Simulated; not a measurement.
**Run report: Bi₂BH₂, single-point calculation**

Bi₂BH₂ (Cmmm, 5 atoms in the cell), computed with DFT PBE, scalar-relativistic, plane waves, PAW, no spin polarisation.

The structure was made by a generator, so it may or may not be a known phase. Figures and captions count atoms from 1; the log counts them from 0 in places.

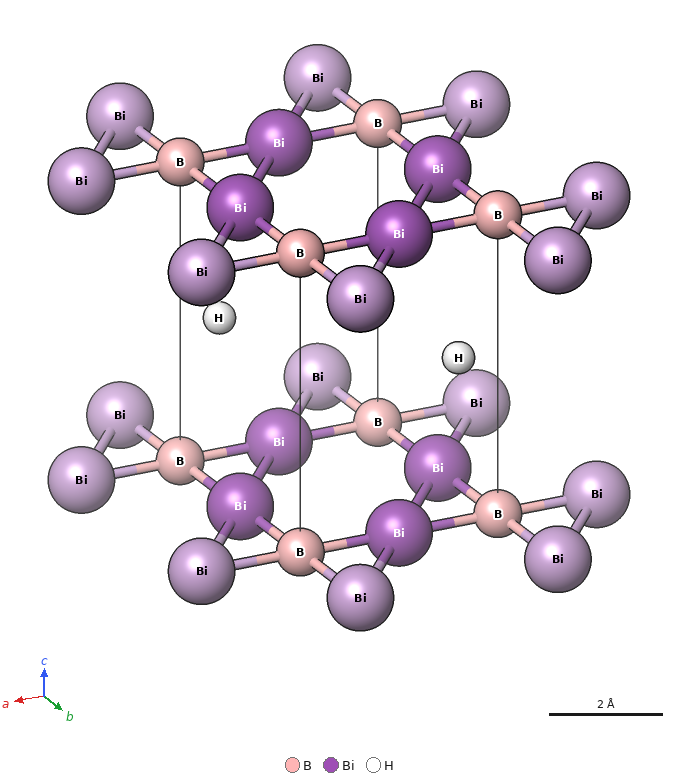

The structure as given in the input (ball-and-stick view of the cell of the calculation, seen at an oblique angle; neighbours outside the cell are drawn fainter). An atom can appear more than once, as a periodic image.

### Input file
```yaml
crystal:
  lattice:
    - [2.29156851, -2.96504625, 0.0]
    - [2.29156851, 2.96504625, 0.0]
    - [0.0, 0.0, 6.26782819]
  atoms:
    - { symbol: B, position: [0.0, 0.0, 0.0] }
    - { symbol: Bi, position: [0.0, 0.5, 0.0] }
    - { symbol: Bi, position: [0.5, 0.0, 0.0] }
    - { symbol: H, position: [0.87628505, 0.12371495, 0.5] }
    - { symbol: H, position: [0.12371495, 0.87628505, 0.5] }
basis:
  ecutwfc: 420
kpoints:
  mp_grid: { grid: [6, 6, 4] }
hamiltonian:
  xc: pbe
scf:
  occupations: { method: gaussian, width: 0.1 }
  lower_state_search: "off"
output:
  forces: true
  stress: true
  eigenvalues: true
```

Run on 1 thread of Arm Neoverse N1, 60 GiB of memory available, shared host.

Launched with:
```bash
dft run input.yaml --threads 1 --pin off --max-ram 2560MiB --backend cpu --events-out ev --progress --plain --runs-dir out
```

### The program's output
```
Engine: dft, aarch64-unknown-linux-gnu
Pseudopotentials: kind: paw
Pseudopotential: B, paw, valence charge 3, recommended cutoff 420 eV (normal), B.paw
Pseudopotential: Bi, paw, valence charge 15, recommended cutoff 420 eV (normal), Bi.paw
Pseudopotential: H, paw, valence charge 1, recommended cutoff 420 eV (normal), H.paw
Functional definition: PBE
  parameter kappa = 0.804
  parameter beta = 0.06672455060314922
  exchange = pbe_x(kappa = kappa, mu = beta*pi^2/3)
  correlation = pbe_c(beta = beta)
Crystal: 5 atoms, lattice volume = 85.175 Å³
Basis set: ecut = 420 eV, 1667 PW (Γ), exchange–correlation on 54×54×90 points (8 copies of the dense FFT grid, shifted against one another)
Bands: 23, of which v1, the nominal top of the filled ones, is band 18 counted from 1 (17 counted from 0)
Symmetry: 8 space group operations
Space group: Cmmm (ITA 65), of the structure as read, at distance tolerance 4.4e-5 Å
k-points: 39 of 144
Non-local potential: B, projectors of the file, l = 0: 2, l = 1: 2, l = 2: 1
Non-local potential: Bi, projectors of the file, l = 0: 2, l = 1: 2, l = 2: 2, l = 3: 2
Non-local potential: H, projectors of the file, l = 0: 2, l = 1: 1
PAW form: soft (Blöchl's): semilocal exchange-correlation on the pseudo side does not see the compensation charge
PAW one-centre angular grid: B, 110 points (default); XC on 64 Gauss nodes
PAW one-centre angular grid: Bi, 590 points (default); XC on 64 Gauss nodes
PAW one-centre angular grid: H, 110 points (default); XC on 64 Gauss nodes
Initial density: superposition of atomic densities (neutral atoms: chi_scale 0, normalization atom), corrected by the library's trained network
Initial wavefunctions: pseudopotential atomic-orbital guess
Functional: x = pbe(κ = 0.804, μ = 0.2195149727645171), c = pbe(β = 0.06672455060314922)
SCF iter   1: F=—  HF=-24957.772554 eV  |F-HF|=—  |Δ(HF+E_count)|=         —  Δρ=1.52e-2  dr2=6.52e-1  ethr=1.77e-3  ⟨swp⟩=8.3  Hψ=5601  notcnv=0
preconditioner: auto → LDOS  [metal: Δε(μ)=0.065 eV  Ē_g=8.829 eV  σ=0.100 eV  W_gap=0.35  n_scr=22 (ndim 8)  ℏωp=14.1 eV  f_vac=0.102  D(μ)=1.31/eV (n_scr^D=2)  β→1.0]
SCF iter   2: F=—  HF=-24957.736226 eV  |F-HF|=—  |Δ(HF+E_count)|=   3.63e-2  Δρ=1.54e-2  dr2=7.30e-1  ethr=1.77e-3  ⟨swp⟩=3.3  Hψ=1703  notcnv=0  defer=38
SCF iter   3: F=—  HF=-24957.629070 eV  |F-HF|=—  |Δ(HF+E_count)|=   1.07e-1  Δρ=1.67e-3  dr2=8.22e-3  ethr=1.77e-3  ⟨swp⟩=2.4  Hψ=1370  notcnv=0  defer=34
SCF iter   4: F=—  HF=-24957.627201 eV  |F-HF|=—  |Δ(HF+E_count)|=   1.87e-3  Δρ=5.60e-4  dr2=2.91e-4  ethr=2.35e-5  ⟨swp⟩=2.3  Hψ=1277  notcnv=0  defer=34
SCF iter   5: F=—  HF=-24957.627260 eV  |F-HF|=—  |Δ(HF+E_count)|=   5.92e-5  Δρ=2.11e-4  dr2=5.64e-5  ethr=8.30e-7  ⟨swp⟩=2.8  Hψ=1631  notcnv=0  defer=34
SCF iter   6: F=—  HF=-24957.627262 eV  |F-HF|=—  |Δ(HF+E_count)|=   2.19e-6  Δρ=7.61e-5  dr2=9.02e-6  ethr=1.61e-7  ⟨swp⟩=2.4  Hψ=1577  notcnv=0  defer=34
SCF iter   7: F=—  HF=-24957.627262 eV  |F-HF|=—  |Δ(HF+E_count)|=   1.85e-7  Δρ=2.06e-5  dr2=4.42e-7  ethr=2.58e-8  ⟨swp⟩=2.9  Hψ=1576  notcnv=0  defer=34
SCF iter   8: F=-24957.627262 eV  HF=-24957.627262 eV  |F-HF|=6.67e-9  |Δ(HF+E_count)|=   3.51e-7  Δρ=4.94e-6  dr2=3.04e-8  ethr=2.86e-10  ⟨swp⟩=12.4  Hψ=5206  notcnv=0
SCF 1 converged in 8 iterations: F = -24957.627262 eV  dr2 = 3.04e-8
  greatest PAW one-centre occupation: 0.990 electrons in one spin orbital (limit 2), on the Bi atom at site 2 (counted from 0), in its partial waves of l = 2
```

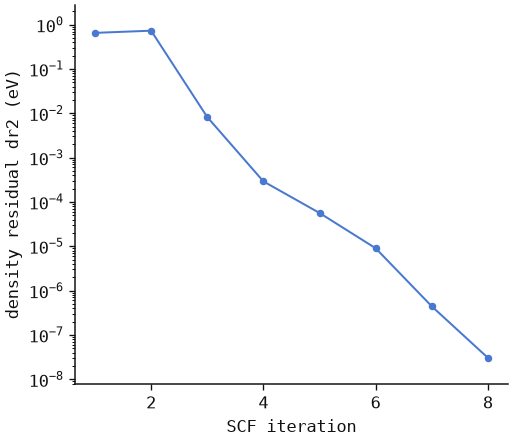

Convergence of the self-consistent field: density residual dr2 against the SCF iteration. The residual falls almost steadily, with no more than small rises.

```
SCF converged after 8 iterations
Free energy (F): -24957.627262 eV
Harris-Foulkes:  -24957.627262 eV  (|F-HF|=6.67e-9)
Internal energy: -24957.612188 eV  (E = F + TS)
E sigma→0 (E₀):  -24957.619725 eV
Entropy (-TS):   -0.015074 eV (-3.015 meV/atom)
Fermi energy:    9.624881 eV
--- Per-component energies (eV) ---
  E_band       = -290.785924
  E_kinetic    = 725.869945
  E_local      = -5435.853618  (includes V_loc(G=0)·N_el)
  E_nonlocal   = 1142.160542
  E_hartree    = 2107.852172
  E_xc         = -365.592998
  E_vxc        = -367.056274  (∫ρ·V_xc dr)
  E_paw        = -21406.023688  (= ΣΔE_a)
  E_vpaw       = -571.611847  (= ΣTr[D̂ρ^β])
  E_aug_tail   = -0.002680  (compensation charges beyond the density's cutoff)
  E_ewald      = -1726.021861
  E_smearing   = -0.015074  (= −TS)
  E_closure    = -0.000000  (closes the sum)
  Σ components = -24957.627262   (vs F -24957.627262, Δ=0.00e0)
--- Forces (eV/Å), atoms counted from 1 ---
  atom   1  B     -0.00000000     0.00000000     0.00000000
  atom   2  Bi     0.00000000     0.00000000     0.00000000
  atom   3  Bi     0.00000000     0.00000000     0.00000000
  atom   4  H      0.00000000    -2.68577528    -0.00000000
  atom   5  H      0.00000000     2.68577528     0.00000000
  max |Σ_I F_I| component: 4.44e-16 eV/Å
--- Stress (GPa, compression-positive) ---
      178.476216       0.000000      -0.000000
        0.000000     104.498069       0.000000
       -0.000000       0.000000      -2.764470
  P = ⅓ Tr σ = 93.4033 GPa (934.033 kbar)
--- Band table (eV; the first three rows and the last of 39) ---
  k-point 0: bands = ["-19.1155", "-17.8531", "-16.7676", "-16.0450", "-15.3930", "-15.3711", "-15.3689", "-14.8571", "-14.7672", "-14.0524", "-9.2316", "-0.7551", "1.6275", "1.7409", "3.6286", "4.4838", "7.1775", "9.3987", "10.8223", "12.1303", "12.9530", "14.7110", "16.1350"]
  k-point 1: bands = ["-19.1155", "-17.8531", "-16.7676", "-16.0449", "-15.3930", "-15.3711", "-15.3689", "-14.8571", "-14.7673", "-14.0524", "-9.2296", "-0.7545", "1.4582", "1.7414", "3.6309", "4.8653", "7.1797", "9.4103", "10.8424", "12.0844", "12.8657", "13.2447", "16.1390"]
  k-point 2: bands = ["-19.1155", "-17.8531", "-16.7676", "-16.0449", "-15.3930", "-15.3711", "-15.3689", "-14.8571", "-14.7673", "-14.0524", "-9.2275", "-0.7538", "1.3144", "1.7419", "3.6333", "5.2494", "7.1819", "9.4220", "10.9215", "12.0403", "12.2345", "12.7832", "16.1620"]
  k-point 38: bands = ["-19.1361", "-17.4402", "-16.8501", "-16.2552", "-15.6874", "-15.3337", "-15.1541", "-15.1470", "-14.7447", "-14.2952", "-6.3373", "-4.1211", "-1.1081", "0.6231", "5.3013", "5.7373", "8.1701", "9.4901", "10.0387", "12.9054", "14.6183", "15.0214", "15.8012"]
```

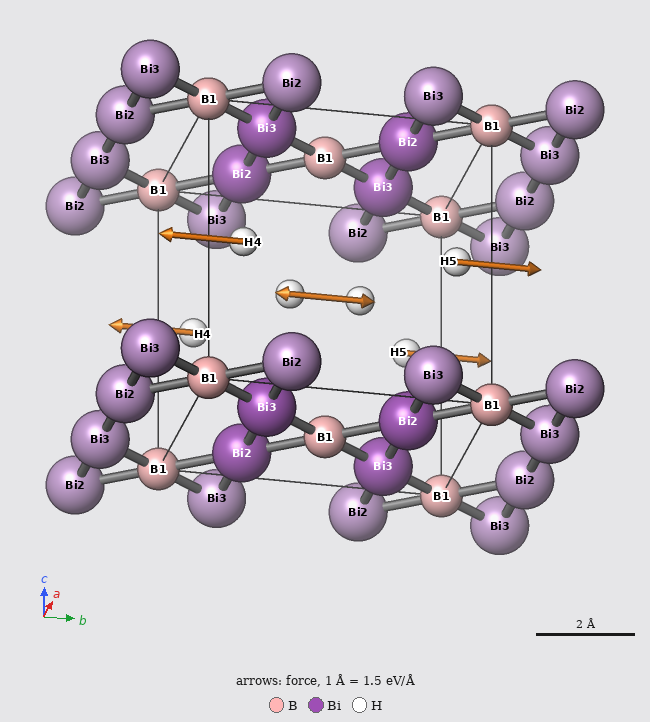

Forces on the atoms as orange arrows (ball-and-stick view of the cell 2 times as large as that of the calculation, set on its symmetry axes, seen at an oblique angle; neighbours outside the cell are drawn fainter; atoms are numbered from 1 in the order of the input). The largest act on H4, H5 (2.69 eV/Å). The geometry is not a stationary point of this energy.

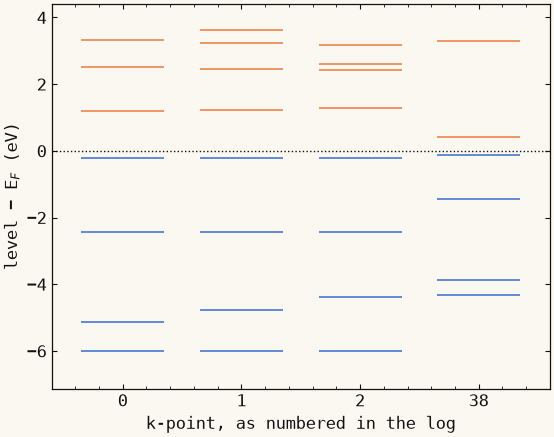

Kohn–Sham levels near the Fermi level (dotted) at the few k-points that the log prints; levels within 0.02 eV of each other stand side by side. The system is metallic on the full mesh.

### Summary

```tsv
quantity	value
outcome	converged
space group (tolerance 0.01 Å)	Cmmm (65)
electrons treated	35
free energy	−24957.6273 eV
Fermi energy	9.625 eV
gap on the k-point mesh	none (metallic)
pressure	93.40 GPa
largest force (length of the vector)	2.686 eV/Å
wall time	9.9 s
peak memory	0.36 GiB
```

Spin–orbit coupling is left out, which matters for Bi.
